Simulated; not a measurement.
# Run report: TaH₂BrCl₄O, molecular dynamics (part 1 of 3)

TaH₂BrCl₄O, computed with RHF/def2-SVP.

It belongs to a series of runs on one base structure; here: dynamics from the highest image of the converged band. Figures and captions count atoms from 1; the log counts them from 0 in places.

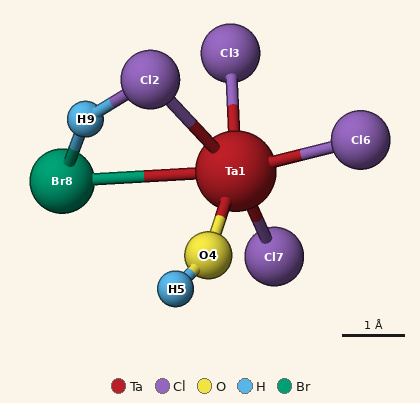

The input geometry (ball-and-stick view, seen at a tilt; atoms are numbered from 1 in the order of the input). Sticks mark near contacts. Bond lengths as drawn: Br–H 1.69 Å, Br–Ta 2.88 Å, Cl–H 1.58 Å, Cl–Ta 2.29 to 2.65 Å, H–O 0.94 Å and O–Ta 1.84 Å.

Results in brief

```json
{"quantity": "outcome", "value": "finished"}
{"quantity": "mean temperature over the second half", "value": "862 K"}
{"quantity": "trajectory", "value": "200 steps, 100 fs"}
{"quantity": "ensemble", "value": "nve"}
{"quantity": "temperature in the input", "value": "300.0 K"}
{"quantity": "time step", "value": "0.5 fs"}
{"quantity": "potential energy (last step)", "value": "−123598.3906 eV"}
{"quantity": "mean-field energy (last step)", "value": "−123598.3906 eV"}
{"quantity": "largest force (length of the vector) (last step)", "value": "0.785 eV/Å"}
{"quantity": "hardware", "value": "4 threads of Intel Xeon (Granite Rapids), 32 GiB of memory available, shared host"}
{"quantity": "wall time", "value": "7.7 min (CPU time 29 min)"}
{"quantity": "peak memory", "value": "0.62 GiB"}
```

Notes

So short a trajectory is not equilibrated.

Input
```yaml
crystal:
  periodic: [false, false, false]
  atoms:
    - { symbol: Ta, position_ang: [-0.252839, -0.193733, 0.220005] }
    - { symbol: Cl, position_ang: [2.290473, 0.4987, -0.042249] }
    - { symbol: Cl, position_ang: [0.089174, 0.328596, 2.48323] }
    - { symbol: O, position_ang: [-0.03403, -0.830403, -1.49677] }
    - { symbol: H, position_ang: [0.360073, -1.278491, -2.229407] }
    - { symbol: Cl, position_ang: [-1.048576, 1.87433, -0.360465] }
    - { symbol: Cl, position_ang: [-2.19628, -1.348851, 0.626345] }
    - { symbol: Br, position_ang: [1.458675, -2.435929, 0.811111] }
    - { symbol: H, position_ang: [2.284831, -1.019419, 0.406199] }
basis:
  gaussian: { orbitals: def2-SVP }
hamiltonian:
  xc: hf
md:
  timestep: 0.5
  n_steps: 200
  ensemble: nve
  temperature: 300.0
  initial_velocities: maxwell_boltzmann
  seed: 4387
```

Launched with:
```bash
dft run input.yaml --threads 4 --pin off --max-ram 5120MiB --backend cpu --events-out ev --progress --plain --runs-dir out
```

Log
```
Engine: dft, x86_64-unknown-linux-gnu
Functional definition: HF
  exchange = exact_x
  correlation = 0
1616 factors; integrals over basis functions are off by at most 3.4e-4 eV
mean field evaluation 1: about -123590.5659 eV, gradient 5.3e1 eV
mean field evaluation 2: about -123590.7707 eV, gradient 5.3e1 eV
mean field evaluation 4: about -123597.4879 eV, gradient 3.9e0 eV
mean field evaluation 8: about -123597.5573 eV, gradient 5.4e-1 eV
mean field evaluation 16: about -123577.9808 eV, gradient 5.2e1 eV
mean field -123597.55966147 eV, -4542.1265401242 hartree, gradient 1.7e-5 eV, S^2 0.000000; 0 other end points of the search recorded, 0 dependent functions left out
the calculation of the forces begins
reference -123597.55966147 eV, -4542.1265401242 hartree; 63, 63 occupied and 97, 97 virtual orbitals, 1616 factors
md step     0: t =     0.00 fs  T =   300.0 K  F+E_penalty+E_count = -123597.55966147 eV  E_kin = 0.271446 eV  conserved = -123597.28821547 eV  (45 SCF iters)
these checks for a lower state are left out or cut short: starts, cluster_reference, orbital_swaps, neighbouring_geometries, increment
1616 factors; integrals over basis functions are off by at most 3.5e-4 eV
mean field -123597.55903512 eV, -4542.1265171060 hartree, gradient 1.5e-5 eV, S^2 0.000000; 0 other end points of the search recorded, 0 dependent functions left out
the calculation of the forces begins
reference -123597.55903512 eV, -4542.1265171060 hartree; 63, 63 occupied and 97, 97 virtual orbitals, 1616 factors
md step     1: t =     0.50 fs  T =   299.3 K  F+E_penalty+E_count = -123597.55903512 eV  E_kin = 0.270831 eV  conserved = -123597.28820438 eV  (42 SCF iters)
[... from here on the SCF iterations and repeated set-up lines of each step are left out, up to the last step ...]
md step     2: t =     1.00 fs  T =   297.4 K  F+E_penalty+E_count = -123597.55729742 eV  E_kin = 0.269118 eV  conserved = -123597.28817952 eV  (42 SCF iters)
md step     3: t =     1.50 fs  T =   294.7 K  F+E_penalty+E_count = -123597.55483019 eV  E_kin = 0.266676 eV  conserved = -123597.28815454 eV  (42 SCF iters)
md step     4: t =     2.00 fs  T =   291.6 K  F+E_penalty+E_count = -123597.55202064 eV  E_kin = 0.263879 eV  conserved = -123597.28814180 eV  (42 SCF iters)
md step     5: t =     2.50 fs  T =   288.4 K  F+E_penalty+E_count = -123597.54906806 eV  E_kin = 0.260922 eV  conserved = -123597.28814615 eV  (42 SCF iters)
md step     6: t =     3.00 fs  T =   284.9 K  F+E_penalty+E_count = -123597.54590772 eV  E_kin = 0.257745 eV  conserved = -123597.28816233 eV  (42 SCF iters)
md step     7: t =     3.50 fs  T =   280.8 K  F+E_penalty+E_count = -123597.54229020 eV  E_kin = 0.254112 eV  conserved = -123597.28817852 eV  (42 SCF iters)
md step     8: t =     4.00 fs  T =   276.1 K  F+E_penalty+E_count = -123597.53797234 eV  E_kin = 0.249791 eV  conserved = -123597.28818107 eV  (42 SCF iters)
md step     9: t =     4.50 fs  T =   270.5 K  F+E_penalty+E_count = -123597.53292315 eV  E_kin = 0.244760 eV  conserved = -123597.28816364 eV  (42 SCF iters)
md step    10: t =     5.00 fs  T =   264.5 K  F+E_penalty+E_count = -123597.52741890 eV  E_kin = 0.239287 eV  conserved = -123597.28813203 eV  (42 SCF iters)
md step    11: t =     5.50 fs  T =   258.5 K  F+E_penalty+E_count = -123597.52195456 eV  E_kin = 0.233854 eV  conserved = -123597.28810045 eV  (42 SCF iters)
md step    12: t =     6.00 fs  T =   253.0 K  F+E_penalty+E_count = -123597.51701511 eV  E_kin = 0.228930 eV  conserved = -123597.28808527 eV  (42 SCF iters)
md step    13: t =     6.50 fs  T =   248.4 K  F+E_penalty+E_count = -123597.51283896 eV  E_kin = 0.224748 eV  conserved = -123597.28809093 eV  (42 SCF iters)
md step    14: t =     7.00 fs  T =   244.5 K  F+E_penalty+E_count = -123597.50934453 eV  E_kin = 0.221235 eV  conserved = -123597.28810911 eV  (42 SCF iters)
md step    15: t =     7.50 fs  T =   241.1 K  F+E_penalty+E_count = -123597.50626194 eV  E_kin = 0.218139 eV  conserved = -123597.28812286 eV  (42 SCF iters)
md step    16: t =     8.00 fs  T =   237.9 K  F+E_penalty+E_count = -123597.50338415 eV  E_kin = 0.215264 eV  conserved = -123597.28812030 eV  (42 SCF iters)
md step    17: t =     8.50 fs  T =   235.0 K  F+E_penalty+E_count = -123597.50076001 eV  E_kin = 0.212661 eV  conserved = -123597.28809923 eV  (42 SCF iters)
md step    18: t =     9.00 fs  T =   232.8 K  F+E_penalty+E_count = -123597.49872240 eV  E_kin = 0.210653 eV  conserved = -123597.28806914 eV  (42 SCF iters)
md step    19: t =     9.50 fs  T =   231.8 K  F+E_penalty+E_count = -123597.49774336 eV  E_kin = 0.209699 eV  conserved = -123597.28804451 eV  (42 SCF iters)
md step    20: t =    10.00 fs  T =   232.3 K  F+E_penalty+E_count = -123597.49821360 eV  E_kin = 0.210177 eV  conserved = -123597.28803650 eV  (42 SCF iters)
md step    21: t =    10.50 fs  T =   234.5 K  F+E_penalty+E_count = -123597.50026796 eV  E_kin = 0.212220 eV  conserved = -123597.28804760 eV  (41 SCF iters)
md step    22: t =    11.00 fs  T =   238.4 K  F+E_penalty+E_count = -123597.50374360 eV  E_kin = 0.215671 eV  conserved = -123597.28807239 eV  (42 SCF iters)
md step    23: t =    11.50 fs  T =   243.3 K  F+E_penalty+E_count = -123597.50827921 eV  E_kin = 0.220182 eV  conserved = -123597.28809752 eV  (42 SCF iters)
md step    24: t =    12.00 fs  T =   249.1 K  F+E_penalty+E_count = -123597.51351085 eV  E_kin = 0.225397 eV  conserved = -123597.28811351 eV  (42 SCF iters)
md step    25: t =    12.50 fs  T =   255.4 K  F+E_penalty+E_count = -123597.51923417 eV  E_kin = 0.231117 eV  conserved = -123597.28811738 eV  (42 SCF iters)
md step    26: t =    13.00 fs  T =   262.3 K  F+E_penalty+E_count = -123597.52543928 eV  E_kin = 0.237320 eV  conserved = -123597.28811897 eV  (42 SCF iters)
md step    27: t =    13.50 fs  T =   269.7 K  F+E_penalty+E_count = -123597.53216425 eV  E_kin = 0.244030 eV  conserved = -123597.28813432 eV  (42 SCF iters)
md step    28: t =    14.00 fs  T =   277.5 K  F+E_penalty+E_count = -123597.53925301 eV  E_kin = 0.251078 eV  conserved = -123597.28817452 eV  (42 SCF iters)
md step    29: t =    14.50 fs  T =   285.1 K  F+E_penalty+E_count = -123597.54618843 eV  E_kin = 0.257953 eV  conserved = -123597.28823573 eV  (42 SCF iters)
md step    30: t =    15.00 fs  T =   291.6 K  F+E_penalty+E_count = -123597.55215266 eV  E_kin = 0.263855 eV  conserved = -123597.28829760 eV  (43 SCF iters)
md step    31: t =    15.50 fs  T =   296.2 K  F+E_penalty+E_count = -123597.55633294 eV  E_kin = 0.268000 eV  conserved = -123597.28833253 eV  (42 SCF iters)
md step    32: t =    16.00 fs  T =   298.4 K  F+E_penalty+E_count = -123597.55833180 eV  E_kin = 0.270011 eV  conserved = -123597.28832052 eV  (42 SCF iters)
md step    33: t =    16.50 fs  T =   298.6 K  F+E_penalty+E_count = -123597.55846508 eV  E_kin = 0.270207 eV  conserved = -123597.28825780 eV  (42 SCF iters)
md step    34: t =    17.00 fs  T =   298.0 K  F+E_penalty+E_count = -123597.55779070 eV  E_kin = 0.269627 eV  conserved = -123597.28816336 eV  (43 SCF iters)
md step    35: t =    17.50 fs  T =   298.1 K  F+E_penalty+E_count = -123597.55781151 eV  E_kin = 0.269740 eV  conserved = -123597.28807180 eV  (43 SCF iters)
md step    36: t =    18.00 fs  T =   300.5 K  F+E_penalty+E_count = -123597.55994586 eV  E_kin = 0.271925 eV  conserved = -123597.28802038 eV  (43 SCF iters)
md step    37: t =    18.50 fs  T =   306.1 K  F+E_penalty+E_count = -123597.56496167 eV  E_kin = 0.276927 eV  conserved = -123597.28803507 eV  (42 SCF iters)
md step    38: t =    19.00 fs  T =   314.4 K  F+E_penalty+E_count = -123597.57260826 eV  E_kin = 0.284493 eV  conserved = -123597.28811546 eV  (42 SCF iters)
md step    39: t =    19.50 fs  T =   324.3 K  F+E_penalty+E_count = -123597.58163597 eV  E_kin = 0.293401 eV  conserved = -123597.28823514 eV  (42 SCF iters)
md step    40: t =    20.00 fs  T =   333.6 K  F+E_penalty+E_count = -123597.59020820 eV  E_kin = 0.301855 eV  conserved = -123597.28835366 eV  (42 SCF iters)
md step    41: t =    20.50 fs  T =   340.5 K  F+E_penalty+E_count = -123597.59651927 eV  E_kin = 0.308084 eV  conserved = -123597.28843575 eV  (44 SCF iters)
md step    42: t =    21.00 fs  T =   343.6 K  F+E_penalty+E_count = -123597.59932858 eV  E_kin = 0.310863 eV  conserved = -123597.28846594 eV  (42 SCF iters)
md step    43: t =    21.50 fs  T =   342.3 K  F+E_penalty+E_count = -123597.59819761 eV  E_kin = 0.309748 eV  conserved = -123597.28844975 eV  (42 SCF iters)
md step    44: t =    22.00 fs  T =   337.1 K  F+E_penalty+E_count = -123597.59341517 eV  E_kin = 0.305014 eV  conserved = -123597.28840152 eV  (42 SCF iters)
md step    45: t =    22.50 fs  T =   328.7 K  F+E_penalty+E_count = -123597.58577806 eV  E_kin = 0.297443 eV  conserved = -123597.28833528 eV  (42 SCF iters)
md step    46: t =    23.00 fs  T =   318.5 K  F+E_penalty+E_count = -123597.57639690 eV  E_kin = 0.288142 eV  conserved = -123597.28825454 eV  (41 SCF iters)
md step    47: t =    23.50 fs  T =   307.7 K  F+E_penalty+E_count = -123597.56661251 eV  E_kin = 0.278449 eV  conserved = -123597.28816323 eV  (41 SCF iters)
md step    48: t =    24.00 fs  T =   298.2 K  F+E_penalty+E_count = -123597.55792805 eV  E_kin = 0.269858 eV  conserved = -123597.28807021 eV  (41 SCF iters)
md step    49: t =    24.50 fs  T =   291.6 K  F+E_penalty+E_count = -123597.55185562 eV  E_kin = 0.263862 eV  conserved = -123597.28799395 eV  (42 SCF iters)
md step    50: t =    25.00 fs  T =   289.2 K  F+E_penalty+E_count = -123597.54962282 eV  E_kin = 0.261665 eV  conserved = -123597.28795820 eV  (42 SCF iters)
md step    51: t =    25.50 fs  T =   291.6 K  F+E_penalty+E_count = -123597.55180024 eV  E_kin = 0.263816 eV  conserved = -123597.28798430 eV  (43 SCF iters)
md step    52: t =    26.00 fs  T =   298.3 K  F+E_penalty+E_count = -123597.55797706 eV  E_kin = 0.269896 eV  conserved = -123597.28808116 eV  (43 SCF iters)
md step    53: t =    26.50 fs  T =   307.7 K  F+E_penalty+E_count = -123597.56663342 eV  E_kin = 0.278395 eV  conserved = -123597.28823858 eV  (43 SCF iters)
md step    54: t =    27.00 fs  T =   317.1 K  F+E_penalty+E_count = -123597.57532241 eV  E_kin = 0.286898 eV  conserved = -123597.28842400 eV  (43 SCF iters)
md step    55: t =    27.50 fs  T =   323.4 K  F+E_penalty+E_count = -123597.58120840 eV  E_kin = 0.292624 eV  conserved = -123597.28858422 eV  (42 SCF iters)
md step    56: t =    28.00 fs  T =   324.1 K  F+E_penalty+E_count = -123597.58190683 eV  E_kin = 0.293248 eV  conserved = -123597.28865851 eV  (42 SCF iters)
md step    57: t =    28.50 fs  T =   318.1 K  F+E_penalty+E_count = -123597.57641808 eV  E_kin = 0.287817 eV  conserved = -123597.28860120 eV  (42 SCF iters)
md step    58: t =    29.00 fs  T =   306.6 K  F+E_penalty+E_count = -123597.56579990 eV  E_kin = 0.277391 eV  conserved = -123597.28840843 eV  (42 SCF iters)
md step    59: t =    29.50 fs  T =   292.9 K  F+E_penalty+E_count = -123597.55316629 eV  E_kin = 0.265028 eV  conserved = -123597.28813860 eV  (42 SCF iters)
md step    60: t =    30.00 fs  T =   281.7 K  F+E_penalty+E_count = -123597.54275658 eV  E_kin = 0.254857 eV  conserved = -123597.28789984 eV  (42 SCF iters)
md step    61: t =    30.50 fs  T =   276.8 K  F+E_penalty+E_count = -123597.53828094 eV  E_kin = 0.250480 eV  conserved = -123597.28780091 eV  (42 SCF iters)
md step    62: t =    31.00 fs  T =   280.0 K  F+E_penalty+E_count = -123597.54128254 eV  E_kin = 0.253393 eV  conserved = -123597.28788948 eV  (43 SCF iters)
md step    63: t =    31.50 fs  T =   289.9 K  F+E_penalty+E_count = -123597.55043314 eV  E_kin = 0.262313 eV  conserved = -123597.28812042 eV  (42 SCF iters)
md step    64: t =    32.00 fs  T =   302.6 K  F+E_penalty+E_count = -123597.56220528 eV  E_kin = 0.273820 eV  conserved = -123597.28838501 eV  (42 SCF iters)
md step    65: t =    32.50 fs  T =   313.8 K  F+E_penalty+E_count = -123597.57250288 eV  E_kin = 0.283928 eV  conserved = -123597.28857470 eV  (42 SCF iters)
md step    66: t =    33.00 fs  T =   320.1 K  F+E_penalty+E_count = -123597.57830814 eV  E_kin = 0.289674 eV  conserved = -123597.28863415 eV  (42 SCF iters)
md step    67: t =    33.50 fs  T =   320.5 K  F+E_penalty+E_count = -123597.57856600 eV  E_kin = 0.289997 eV  conserved = -123597.28856941 eV  (42 SCF iters)
md step    68: t =    34.00 fs  T =   315.8 K  F+E_penalty+E_count = -123597.57413875 eV  E_kin = 0.285712 eV  conserved = -123597.28842663 eV  (43 SCF iters)
md step    69: t =    34.50 fs  T =   308.2 K  F+E_penalty+E_count = -123597.56714527 eV  E_kin = 0.278887 eV  conserved = -123597.28825849 eV  (43 SCF iters)
md step    70: t =    35.00 fs  T =   300.7 K  F+E_penalty+E_count = -123597.56015140 eV  E_kin = 0.272045 eV  conserved = -123597.28810609 eV  (43 SCF iters)
md step    71: t =    35.50 fs  T =   295.7 K  F+E_penalty+E_count = -123597.55551563 eV  E_kin = 0.267522 eV  conserved = -123597.28799380 eV  (43 SCF iters)
md step    72: t =    36.00 fs  T =   295.1 K  F+E_penalty+E_count = -123597.55498052 eV  E_kin = 0.267045 eV  conserved = -123597.28793530 eV  (43 SCF iters)
md step    73: t =    36.50 fs  T =   300.1 K  F+E_penalty+E_count = -123597.55943840 eV  E_kin = 0.271498 eV  conserved = -123597.28794055 eV  (43 SCF iters)
md step    74: t =    37.00 fs  T =   310.3 K  F+E_penalty+E_count = -123597.56876971 eV  E_kin = 0.280753 eV  conserved = -123597.28801717 eV  (43 SCF iters)
md step    75: t =    37.50 fs  T =   324.4 K  F+E_penalty+E_count = -123597.58173231 eV  E_kin = 0.293568 eV  conserved = -123597.28816468 eV  (43 SCF iters)
md step    76: t =    38.00 fs  T =   340.0 K  F+E_penalty+E_count = -123597.59600122 eV  E_kin = 0.307639 eV  conserved = -123597.28836223 eV  (43 SCF iters)
md step    77: t =    38.50 fs  T =   353.6 K  F+E_penalty+E_count = -123597.60853278 eV  E_kin = 0.319972 eV  conserved = -123597.28856069 eV  (43 SCF iters)
md step    78: t =    39.00 fs  T =   362.1 K  F+E_penalty+E_count = -123597.61635412 eV  E_kin = 0.327665 eV  conserved = -123597.28868943 eV  (42 SCF iters)
md step    79: t =    39.50 fs  T =   363.6 K  F+E_penalty+E_count = -123597.61765649 eV  E_kin = 0.328976 eV  conserved = -123597.28868036 eV  (42 SCF iters)
md step    80: t =    40.00 fs  T =   358.4 K  F+E_penalty+E_count = -123597.61279955 eV  E_kin = 0.324292 eV  conserved = -123597.28850747 eV  (42 SCF iters)
md step    81: t =    40.50 fs  T =   349.7 K  F+E_penalty+E_count = -123597.60465043 eV  E_kin = 0.316434 eV  conserved = -123597.28821693 eV  (42 SCF iters)
md step    82: t =    41.00 fs  T =   342.5 K  F+E_penalty+E_count = -123597.59781420 eV  E_kin = 0.309888 eV  conserved = -123597.28792617 eV  (43 SCF iters)
md step    83: t =    41.50 fs  T =   341.6 K  F+E_penalty+E_count = -123597.59681832 eV  E_kin = 0.309046 eV  conserved = -123597.28777233 eV  (43 SCF iters)
md step    84: t =    42.00 fs  T =   349.5 K  F+E_penalty+E_count = -123597.60403877 eV  E_kin = 0.316205 eV  conserved = -123597.28783337 eV  (43 SCF iters)
md step    85: t =    42.50 fs  T =   365.2 K  F+E_penalty+E_count = -123597.61853057 eV  E_kin = 0.330451 eV  conserved = -123597.28807929 eV  (43 SCF iters)
```
